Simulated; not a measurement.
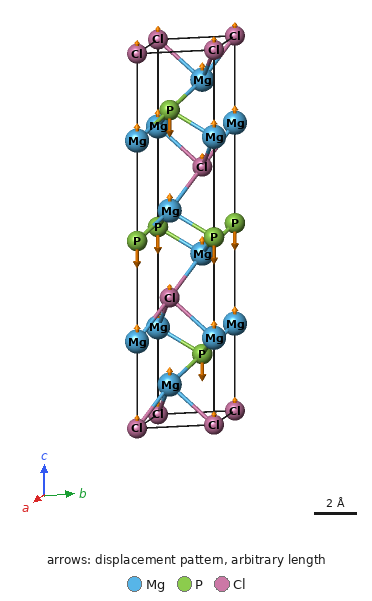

One vibrational mode of crystalline Mg2PCl (a generated structure) at the zone centre. Displacements are drawn as orange arrows; their common scale and sign are arbitrary. A ball-and-stick model of the conventional cell (3 times the calculation's cell), seen slightly off an axis. Lengths and directions refer to the drawn axes.

All numbers below come from DFT PBEsol, scalar-relativistic, plane waves, PAW. Settings: plane-wave cutoff 420 eV; k-point mesh 9 × 9 × 9; occupations fixed; no spin polarisation.

Frequencies are those without the non-analytic (LO–TO) term.

**What mode is this, and where does it lie in the spectrum?**

This is the A₂u mode at 286 cm⁻¹, optical level 4 of 6, counted from below (1 lower level is imaginary, so the structure is unstable), infrared-active by symmetry. The P sublattice moves against the Mg and Cl sublattices, along c; the kinetic energy is shared as P 73 %, Mg 20 %, Cl 7 %. Its infrared intensity is 4.7 (D/Å)²/amu.

Timing: the PBEsol phonon run behind this took 7.9 min (wall time) on one thread (processor not recorded). The program was a development build.
